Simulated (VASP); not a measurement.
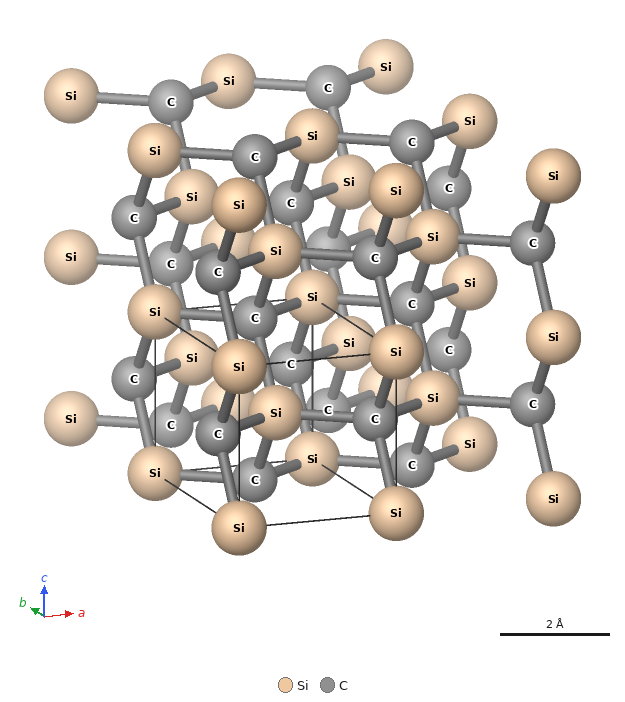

The input geometry (ball-and-stick view of the cell of the calculation, repeated 2 × 2 × 2, seen slightly off an axis). An atom can appear more than once, as a periodic image. Near neighbours in the periodic cell (some may lie outside the picture): Si has 4 C at 1.88 to 1.89 Å; C has 4 Si at 1.88 to 1.89 Å.

**Potential calculation, with input and output: SiC**

System: SiC (4 atoms in the cell).
Method: Kohn-Sham DFT of a periodic cell, LDA, VASP PAW LDA potentials, recommended, no spin polarisation (VASP 6.6.1).

The structure was built on a prototype by a generator; it need not be a known phase.

OSZICAR
```
N       E                     dE             d eps       ncg     rms          rms(c)
DAV:   1     0.341140449830E+02    0.34114E+02   -0.74120E+03  2400   0.116E+03
DAV:   2    -0.342657074876E+02   -0.68380E+02   -0.62690E+02  3480   0.190E+02
DAV:   3    -0.373533682061E+02   -0.30877E+01   -0.30722E+01  3116   0.406E+01
DAV:   4    -0.373901008941E+02   -0.36733E-01   -0.36705E-01  2976   0.523E+00
DAV:   5    -0.373907447466E+02   -0.64385E-03   -0.64377E-03  3036   0.648E-01    0.129E+01
DAV:   6    -0.334422442256E+02    0.39485E+01   -0.11764E+01  2972   0.218E+01    0.595E+00
DAV:   7    -0.333205101775E+02    0.12173E+00   -0.10814E+00  3140   0.694E+00    0.244E+00
DAV:   8    -0.332823218060E+02    0.38188E-01   -0.67856E-02  2820   0.184E+00    0.654E-01
DAV:   9    -0.332780159489E+02    0.43059E-02   -0.90631E-03  2904   0.695E-01    0.127E-01
DAV:  10    -0.332780599923E+02   -0.44043E-04   -0.51394E-04  2876   0.181E-01    0.668E-02
DAV:  11    -0.332780618139E+02   -0.18216E-05   -0.17604E-05  2940   0.403E-02    0.194E-02
DAV:  12    -0.332780603118E+02    0.15020E-05   -0.30600E-06  2888   0.111E-02    0.597E-03
DAV:  13    -0.332780602302E+02    0.81680E-07   -0.65144E-07  2888   0.498E-03
   1 F= -.33278060E+02 E0= -.33278060E+02  d E =-.102359E-24
```

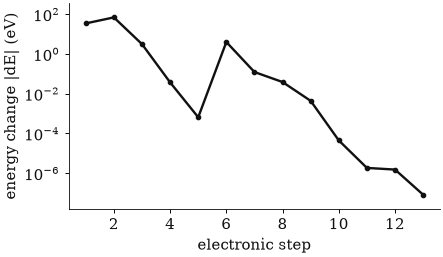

Convergence of the self-consistent field: energy change |dE| against the electronic step. It takes 13 electronic steps. The density is held fixed in the first few steps, and dE rises again when its update begins.

Parts of OUTCAR
```
PREC = Accurate
   ENCUT = 520
   EDIFF = 1E-7
   ISMEAR = 0
   LREAL = F
   LASPH = T
   NELM = 60
   ISIF = 2
   GGA = CA

 ion  position               nearest neighbor table
   1  0.000  1.000  0.000-   3 1.88   3 1.88   4 1.89   4 1.89   2 3.08   2 3.08   2 3.08   2 3.08
                             2 3.08   2 3.08   2 3.08   2 3.08
   2  0.500  0.500  0.500-   4 1.88   4 1.88   3 1.89   3 1.89   1 3.08   1 3.08   1 3.08   1 3.08
                             1 3.08   1 3.08   1 3.08   1 3.08
   3  0.000  0.250  0.500-   1 1.88   1 1.88   2 1.89   2 1.89
   4  0.500  0.750  0.000-   2 1.88   2 1.88   1 1.89   1 1.89

  LATTYP: Found a simple orthorhombic cell.
 ALAT       =     3.0558158657
 B/A-ratio  =     1.0091202692
 C/A-ratio  =     1.4271115707

  Lattice vectors:

 A1 = (   0.0000000000,   0.0000000000,   3.0558158657)
 A2 = (   3.0836857290,   0.0000000000,   0.0000000000)
 A3 = (   0.0000000000,   4.3609901800,   0.0000000000)

Analysis of symmetry for initial positions (statically):
=====================================================================
 Subroutine PRICEL returns following result:

  LATTYP: Found a body centered orthorhombic cell.
 ALAT       =     3.0558158657
 B/A-ratio  =     1.0091202692
 C/A-ratio  =     1.4271115707

  Lattice vectors:

 A1 = (  -1.5418428645,  -2.1804950900,  -1.5279079329)
 A2 = (   1.5418428645,  -2.1804950900,   1.5279079329)
 A3 = (  -1.5418428645,   2.1804950900,   1.5279079328)

   2 primitive cells build up your supercell.

 Routine SETGRP: Setting up the symmetry group for a
 simple orthorhombic supercell.

 Subroutine GETGRP returns: Found  4 space group operations
 (whereof  4 operations were pure point group operations)
 out of a pool of  8 trial point group operations.

The static configuration has the point symmetry C_2v.

Analysis of symmetry for dynamics (positions and initial velocities):
=====================================================================
 Subroutine PRICEL returns following result:

  LATTYP: Found a body centered orthorhombic cell.
 ALAT       =     3.0558158657
 B/A-ratio  =     1.0091202692
 C/A-ratio  =     1.4271115707

  Lattice vectors:

 A1 = (  -1.5418428645,  -2.1804950900,  -1.5279079329)
 A2 = (   1.5418428645,  -2.1804950900,   1.5279079329)
 A3 = (  -1.5418428645,   2.1804950900,   1.5279079328)

   2 primitive cells build up your supercell.

 Routine SETGRP: Setting up the symmetry group for a
 simple orthorhombic supercell.

 Subroutine GETGRP returns: Found  4 space group operations
 (whereof  4 operations were pure point group operations)
 out of a pool of  8 trial point group operations.

The dynamic configuration has the point symmetry C_2v.

 Subroutine INISYM returns: Found  4 space group operations
 (whereof  4 operations are pure point group operations),
 and found     2 'primitive' translations

----------------------------------------------------------------------------------------

                                     Primitive cell

  volume of cell :      20.5472

  direct lattice vectors                    reciprocal lattice vectors
    -1.541842864 -2.180495090 -1.527907933    -0.324287261 -0.229305722  0.000000000
     1.541842864 -2.180495090  1.527907933    -0.000000000 -0.229305722  0.327244848
    -1.541842864  2.180495090  1.527907933    -0.324287261  0.000000000  0.327244848

  length of vectors
     3.076741931  3.076741931  3.076741931     0.397169160  0.399587668  0.460707520

  position of ions in fractional coordinates (direct lattice)
     0.000438621  0.000438621  0.000000000
     0.749561379  0.249561379  0.500000000

  ion indices of the primitive-cell ions
   primitive index   ion index
                 1           1
                 2           4

----------------------------------------------------------------------------------------

 KPOINTS: Automatic mesh

Automatic generation of k-mesh.
 Grid dimensions read from file:
 generate k-points for:    8    6    8

 Generating k-lattice:

  Cartesian coordinates                     Fractional coordinates (reciprocal lattice)
     0.040535908  0.000000000  0.000000000     0.125000000  0.000000000  0.000000000
     0.000000000  0.038217620  0.000000000     0.000000000  0.166666667  0.000000000
     0.000000000  0.000000000  0.040905606     0.000000000  0.000000000  0.125000000

  Length of vectors
     0.040535908  0.038217620  0.040905606

  Shift w.r.t. Gamma in fractional coordinates (k-lattice)
     0.000000000  0.000000000  0.000000000

 Subroutine IBZKPT returns following result:
 ===========================================

 Found    100 irreducible k-points:

 Following reciprocal coordinates:
            Coordinates               Weight
  0.000000  0.000000  0.000000      1.000000
  0.125000  0.000000  0.000000      2.000000
  0.250000  0.000000  0.000000      2.000000
  0.375000  0.000000  0.000000      2.000000
  0.500000  0.000000  0.000000      1.000000
  0.000000  0.166667  0.000000      2.000000
  0.125000  0.166667  0.000000      4.000000
  0.250000  0.166667  0.000000      4.000000
  0.375000  0.166667  0.000000      4.000000
  0.500000  0.166667  0.000000      2.000000
  0.000000  0.333333  0.000000      2.000000
  0.125000  0.333333  0.000000      4.000000
  0.250000  0.333333  0.000000      4.000000
  0.375000  0.333333  0.000000      4.000000
  0.500000  0.333333  0.000000      2.000000
  0.000000  0.500000  0.000000      1.000000
  0.125000  0.500000  0.000000      2.000000
  0.250000  0.500000  0.000000      2.000000
  0.375000  0.500000  0.000000      2.000000
  0.500000  0.500000  0.000000      1.000000
  0.000000  0.000000  0.125000      2.000000
  0.125000  0.000000  0.125000      4.000000
  0.250000  0.000000  0.125000      4.000000
  0.375000  0.000000  0.125000      4.000000
 [... further k-points ...]
   k-points           NKPTS =    100   k-points in BZ     NKDIM =    100   number of bands    NBANDS=     12
   number of dos      NEDOS =    301   number of ions     NIONS =      4
   total plane-waves  NPLWV =  18432
   dimension x,y,z NGX =    24 NGY =   32 NGZ =   24
   dimension x,y,z NGXF=    48 NGYF=   64 NGZF=   48
   ions per type =               2   2
   NGX,Y,Z   is equivalent  to a cutoff of  12.94, 12.20, 13.06 a.u.
   NGXF,Y,Z  is equivalent  to a cutoff of  25.88, 24.40, 26.11 a.u.
 SYSTEM =  unknown system
   PREC   = accura    normal or accurate (medium, high low for compatibility)
   ISTART =      0    job   : 0-new  1-cont  2-samecut
   ICHARG =      2    charge: 1-file 2-atom 10-const
   ISPIN  =      1    spin polarized calculation?
   LNONCOLLINEAR =      F non collinear calculations
   LSORBIT =      F    spin-orbit coupling
   LASPH  =      T    aspherical Exc in radial PAW
   ENCUT  =  520.0 eV  38.22 Ry    6.18 a.u.   5.73  8.11  5.68*2*pi/ulx,y,z
   NELM   =     60;   NELMIN=  2; NELMDL= -5     # of ELM steps
   EDIFF  = 0.1E-06   stopping-criterion for ELM
   LREAL  =      F    real-space projection
   EDIFFG = 0.1E-05   stopping-criterion for IOM
   NSW    =      0    number of steps for IOM
   IBRION =     -1    ionic relax: 0-MD 1-quasi-New 2-CG
   NFREE  =      0    steps in history (QN), initial steepest desc. (CG)
   ISIF   =      2    stress and relaxation
   ISYM   =      2    0-nonsym 1-usesym 2-fastsym
   POTIM  = 0.5000    time-step for ionic-motion
   TEBEG  =    0.0;   TEEND  =   0.0 temperature during run
   PSTRESS=    0.0 pullay stress
   NELECT =      16.0000    total number of electrons
   NUPDOWN=      -1.0000    fix difference up-down
   EMIN   =  10.00;   EMAX   =-10.00  energy-range for DOS
   EFERMI =   0.00;   METHOD = LEGACY
   ISMEAR =     0;   SIGMA  =   0.02  broadening in eV -4-tet -1-fermi 0-gaus
   EFERMI_NEDOS =   21; number of points for ismear=-14 and -15
   IALGO  =     38    algorithm
   IMIX   =      4    mixing-type and parameters
     AMIX     =   0.40;   BMIX     =  1.00
     AMIX_MAG =   1.60;   BMIX_MAG =  1.00
  volume/ion in A,a.u.               =      10.27        69.33
  Fermi-wavevector in a.u.,A,eV,Ry     =   1.195420  2.259017 19.443135  1.429030
  Thomas-Fermi vector in A             =   2.331386
   LORBIT       =      0    0 simple, 1 ext, 2 COOP (PROOUT), +10 PAW based schemes
   GGA     = CA    functional components
   LHFCALC =     F    Hartree Fock is set to
   AEXX    =    0.0000 exact exchange contribution
   IVDW    =     0    specifies the selected vdW correction
   LEPSILON=     F    determine dielectric tensor
   LRPA    =     F    only Hartree local field effects (RPA)
 non-spin polarized calculation
 Gauss-broadening in eV      SIGMA  =   0.02
  energy-cutoff  :      520.00
  volume of cell :       41.09
 maximum number of plane-waves:      1136
 NGX is ok and might be reduce to    24
   NGX = 11   NGY = 17   NGZ = 11

 number of electron      16.0000000 magnetization

 Free energy of the ion-electron system (eV)
  ---------------------------------------------------
  ext. energy  EPLUGINS =         0.00000000
  ---------------------------------------------------
  free energy    TOTEN  =       -33.27806023 eV

  energy without entropy =      -33.27806023  energy(sigma->0) =      -33.27806023

 E-fermi :   8.3356     XC(G=0): -11.5864     alpha+bet :-16.7391

 val. band max:        8.1983698990   @ k =   0.0000   0.0000   0.0000
 cond. band min:       9.4265719290   @ k =   0.5000   0.0000   0.5000
 fundamental gap:      1.2282020300
 Fermi energy:         8.3356379307

 k-point     1 :       0.0000    0.0000    0.0000
  band No.  band energies     occupation
      1      -7.2287      2.00000
      2      -2.1183      2.00000
      3       0.2697      2.00000
      4       4.8872      2.00000
      5       5.0497      2.00000
      6       8.1077      2.00000
      7       8.1208      2.00000
      8       8.1984      2.00000
      9       9.4644      0.00000
     10      12.4124      0.00000
     11      14.4934      0.00000
     12      15.2816      0.00000

 k-point     2 :       0.1250    0.0000    0.0000
  band No.  band energies     occupation
      1      -7.0249      2.00000
      2      -2.0665      2.00000
      3       0.4303      2.00000
      4       3.8397      2.00000
      5       5.2010      2.00000
      6       7.2078      2.00000
      7       7.7014      2.00000
      8       8.1759      2.00000
      9      10.2508      0.00000
     10      13.3510      0.00000
     11      14.9167      0.00000
     12      15.2876      0.00000

 k-point     3 :       0.2500    0.0000    0.0000
  band No.  band energies     occupation
      1      -6.4214      2.00000
      2      -2.1249      2.00000
      3       0.8115      2.00000
      4       2.5098      2.00000
      5       5.4401      2.00000
      6       5.6358      2.00000
      7       6.5875      2.00000
      8       8.0435      2.00000
      9      11.2948      0.00000
     10      15.1844      0.00000
     11      15.5759      0.00000
     12      15.7856      0.00000

 k-point     4 :       0.3750    0.0000    0.0000
  band No.  band energies     occupation
      1      -5.4482      2.00000
      2      -2.8799      2.00000
      3       1.2463      2.00000
      4       2.6206      2.00000
      5       3.6679      2.00000
      6       5.1406      2.00000
      7       6.2895      2.00000
      8       7.6694      2.00000
      9      12.4083      0.00000
     10      14.9192      0.00000
     11      16.0931      0.00000
     12      16.4072      0.00000

 k-point     5 :       0.5000    0.0000    0.0000
  band No.  band energies     occupation
      1      -4.1862      2.00000
      2      -4.1862      2.00000
      3       2.2016      2.00000
      4       2.2016      2.00000
      5       3.7173      2.00000
      6       3.7173      2.00000
      7       7.0321      2.00000
      8       7.0321      2.00000
      9      13.7058      0.00000
     10      13.7058      0.00000
     11      16.9699      0.00000
     12      16.9700      0.00000

 [... the levels of 18 k-points are left out ...]

 k-point    24 :       0.3750    0.0000    0.1250
  band No.  band energies     occupation
      1      -5.2480      2.00000
      2      -2.7180      2.00000
      3       1.3010      2.00000
      4       2.7951      2.00000
      5       3.6746      2.00000
      6       5.2131      2.00000
      7       5.3522      2.00000
      8       6.9071      2.00000
      9      13.1968      0.00000
     10      13.4852      0.00000
     11      15.7386      0.00000
     12      16.5768      0.00000

 [... further k-points ...]

------------------------ aborting loop because EDIFF is reached ----------------------------------------

  FORCE on cell =-STRESS in cart. coord.  units (eV):
  Direction    XX          YY          ZZ          XY          YZ          ZX
  --------------------------------------------------------------------------------------
  -------------------------------------------------------------------------------------
  Total       -1.1179529     -0.8555631      0.0420383      0.0000000      0.0000000      0.0000000
  in kB      -43.5864677    -33.3564811      1.6389792      0.0000000      0.0000000      0.0000000
  external PRESSURE =     -25.1013232 kB  Pullay stress =       0.0000000 kB

 VOLUME and BASIS-vectors are now :
 -----------------------------------------------------------------------------
  energy-cutoff  :      520.00
  volume of cell :       41.09
      direct lattice vectors                 reciprocal lattice vectors
     3.083685729  0.000000000  0.000000000     0.324287261  0.000000000  0.000000000
     0.000000000  4.360990180  0.000000000     0.000000000  0.229305722  0.000000000
     0.000000000  0.000000000  3.055815866     0.000000000  0.000000000  0.327244848

 POSITION                                       TOTAL-FORCE (eV/Angst)
 -----------------------------------------------------------------------------------
      0.00000      4.35908      0.00000         0.000000      0.000299      0.000000
      1.54184      2.17858      1.52791         0.000000      0.000299      0.000000
      0.00000      1.09216      1.52791         0.000000     -0.000299     -0.000000
      1.54184      3.27266      0.00000        -0.000000     -0.000299     -0.000000
 -----------------------------------------------------------------------------------
    total drift:                                0.000000      0.000027     -0.000000

  FREE ENERGIE OF THE ION-ELECTRON SYSTEM (eV)
  ---------------------------------------------------
  free  energy   TOTEN  =       -33.2780602302 eV

  energy  without entropy=      -33.2780602302  energy(sigma->0) =      -33.27806023
```

CONTCAR
```
SiC
   1.00000000000000
     3.0836857289999999    0.0000000000000000    0.0000000000000000
     0.0000000000000000    4.3609901799999999    0.0000000000000000
     0.0000000000000000    0.0000000000000000    3.0558158657000001
  Si              C
     2     2
Direct
     0.0000000000000000    0.9995613789728210    0.0000000000000000
     0.5000000000000000    0.4995613789728210    0.5000000000000000
     0.0000000000000000    0.2504386210271790    0.5000000000000000
     0.5000000000000000    0.7504386210271790    0.0000000000000000

  0.00000000E+00  0.00000000E+00  0.00000000E+00
  0.00000000E+00  0.00000000E+00  0.00000000E+00
  0.00000000E+00  0.00000000E+00  0.00000000E+00
  0.00000000E+00  0.00000000E+00  0.00000000E+00
```

This output came from the following input.

INCAR
```
PREC = Accurate
ENCUT = 520
EDIFF = 1E-7
ISMEAR = 0
SIGMA = 0.02
LREAL = F
LASPH = T
NELM = 60
ALGO = Normal
ISIF = 2
LWAVE = F
LCHARG = T
GGA = CA
LVHAR = T
```

KPOINTS
```
Automatic mesh
0
Gamma
  8 6 8
```

POSCAR
```
SiC                                     
1.0
    3.0836857290      0.0000000000      0.0000000000
    0.0000000000      4.3609901800      0.0000000000
    0.0000000000      0.0000000000      3.0558158657
  Si              C             
     2     2
Direct
     0.0000000000000000    0.9995613789728210    0.0000000000000000
     0.5000000000000000    0.4995613789728210    0.5000000000000000
     0.0000000000000000    0.2504386210271790    0.5000000000000000
     0.5000000000000000    0.7504386210271790    0.0000000000000000
```

Launched with:
```bash
cat potpaw_LDA.64/Si/POTCAR potpaw_LDA.64/C/POTCAR > POTCAR
mpirun -np 1 vasp_std > vasp.out
```

Summary

- outcome: converged
- space group (tolerance 0.01 Å): Imm2 (44)
- electrons treated: 16
- free energy: −33.2781 eV
- gap on the k-point mesh: 1.23 eV
- pressure: −2.51 GPa
- largest force (length of the vector): under 0.001 eV/Å
- hardware: 1 thread of Intel Xeon (Sapphire Rapids), 288 GiB of memory available, shared host
- wall time: 19 s
- peak memory: 0.16 GiB
